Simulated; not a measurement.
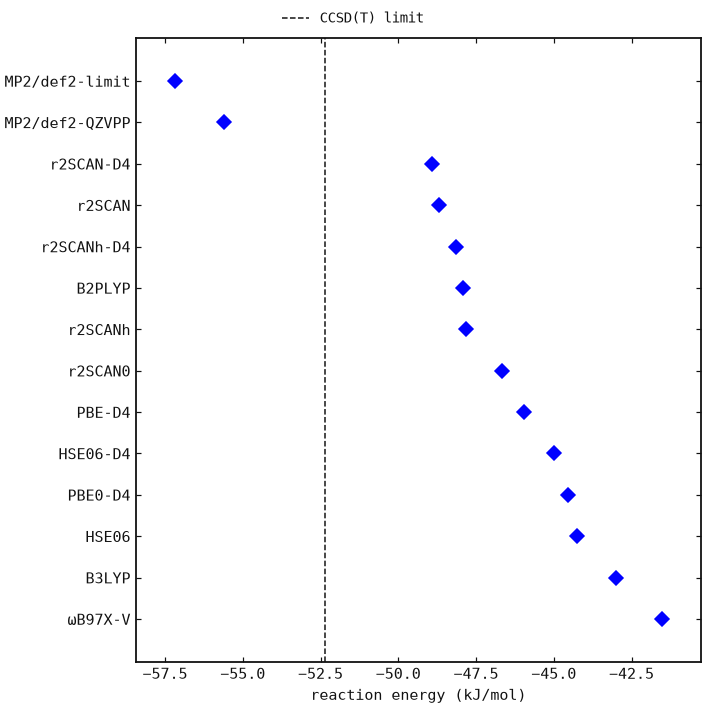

Electronic reaction energy of ZnNH₃ ([NH2][ZnH]) + C₃H₇Sb (C[CH]1[CH2][SbH]1) → C₂H₆NSbZn ([NH2][Zn][CH]1[CH2][SbH]1) + CH₄ (C) (SMILES in brackets) at several levels (functionals in def2-TZVPP unless a basis is named), isolated molecules at PBE0-D4 triple-zeta geometries, minima by their frequencies, no zero-point or thermal terms. The line is frozen-core CCSD(T) at the basis limit (MP2 extrapolated from triple and quadruple zeta, plus CCSD(T) less MP2 in a smaller set). Choice of cores on heavy atoms: Zn/Cu 3s3p. B2PLYP holds a correlation term that converges slowly with the basis, so part of the distance to the limit is basis error. No dispersion term is added to r2SCAN, B2PLYP, r2SCANh, r2SCAN0, HSE06 and B3LYP. The distance of MP2/def2-QZVPP to the limit includes basis error. Core potentials past Kr.

Which level comes closest to the line (CCSD(T) limit), and which misses most?

Closest MP2/def2-QZVPP (−55.6 kJ/mol), against −52.4 kJ/mol; farthest ωB97X-V (−41.5 kJ/mol).

What range do the values span, the line included?

From −57.2 kJ/mol (MP2/def2-limit) to −41.5 kJ/mol (ωB97X-V).

Caveats: no scalar relativity up to krypton; outer-core shells are correlated without core-valence functions, which makes the correlated values less sure; spin-orbit coupling is left out, and with Sb it can shift these values; one conformer of each flexible molecule.
